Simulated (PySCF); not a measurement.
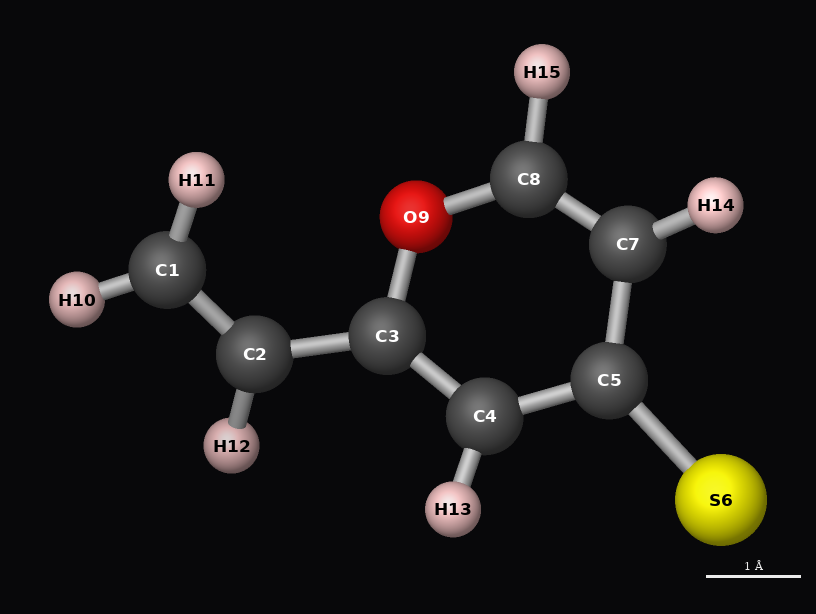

Orthographic view with a scale bar. Geometry: a frame of a GFN2-xTB molecular-dynamics simulation, not a minimum.

Reconstruct the coordinates (Å) as seen: x to the right, y up, z towards the viewer, origin at the mean of the atomic positions.

```xyz
15
C7H6OS
C   -2.79   0.40  -0.17
C   -1.85  -0.50  -0.37
C   -0.43  -0.31  -0.21
C    0.61  -1.17   0.06
C    1.95  -0.78   0.24
S    3.15  -2.06   0.27
C    2.15   0.67   0.24
C    1.09   1.37   0.12
O   -0.12   0.97  -0.33
H   -3.76   0.08  -0.36
H   -2.47   1.37   0.30
H   -2.10  -1.48  -1.00
H    0.27  -2.17   0.28
H    3.09   1.09   0.80
H    1.23   2.52   0.14
```

The PBE0/pcSseg-1 NMR shielding run behind this (15 atoms in its input) took 79 s on one thread (processor not recorded).
